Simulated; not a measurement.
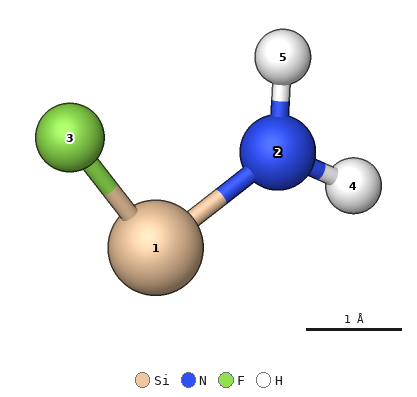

**Figure 1.** The structure as given in the input (ball-and-stick view, seen at a tilt; atoms are numbered from 1 in the order of the input).

# Single-point calculation, with input and output: SiNH$_{2}$F

SiNH$_{2}$F, computed with CAM-B3LYP/def2-SVP, RKS.

The geometry was optimised with PBE0/def2-SVP.

### The input
```yaml
crystal:
  periodic: [false, false, false]
  atoms:
    - {symbol: Si, position_ang: [0.972096, -0.163833, -0.763670]}
    - {symbol: N, position_ang: [0.836958, -0.918639, 0.768674]}
    - {symbol: F, position_ang: [-0.402418, -0.773982, -1.434278]}
    - {symbol: H, position_ang: [1.520809, -0.790167, 1.507350]}
    - {symbol: H, position_ang: [0.075054, -1.535679, 1.041024]}
basis:
  gaussian: {orbitals: def2-SVP}
magnetization: {spin_polarized: false}
hamiltonian: {xc: {name: CAM-B3LYP}}
```

Run on 1 thread of Arm Neoverse V1, 24 GiB of memory available, shared host.

Run as:
```bash
dft run molecule.yaml --threads 1 --pin off --max-ram 3480MiB --events-out events.jsonl --progress --plain --runs-dir runs
```

### Log
```
Functional definition: CAM-B3LYP
  name "CAM-B3LYP"
  parameter alpha = 0.19
  parameter beta = 0.46
  parameter omega = 0.33/bohr
  parameter ac = 0.81
  exchange = (1 - alpha - beta)*b88_x + beta*b88_x_sr(omega) + alpha*exact_x + beta*exact_x_lr(omega)
  correlation = (1 - ac)*vwn5_c + ac*lyp_c
543 factors; integrals over basis functions are off by at most 1.2e-3 eV
184 factors; integrals over basis functions are off by at most 6.2e-6 eV
mean field evaluation 1: about -12105.9484 eV, gradient 5.5e1 eV
mean field evaluation 2: about -12101.9464 eV, gradient 7.0e1 eV
mean field evaluation 4: about -12111.5861 eV, gradient 2.2e0 eV
mean field evaluation 8: about -12111.5968 eV, gradient 8.2e-2 eV
mean field evaluation 16: about -12111.5968 eV, gradient 2.0e-5 eV
mean field -12111.59678586 eV, -445.0929723453 hartree, gradient 2.0e-5 eV, S^2 0.000000; 0 other end points of the search recorded, 0 dependent functions left out
reference -12111.59688019 eV, -445.0929758116 hartree; 16, 16 occupied and 40, 40 virtual orbitals, 543 factors
Total energy: -12111.59688019 eV, -445.0929758116 hartree
```

### Summary

```csv
quantity,value
outcome,converged
total energy,−445.092976 hartree
basis functions,56
SCF solution under orbital rotations,stable
wall time,1.1 s
peak memory,0.098 GiB
```
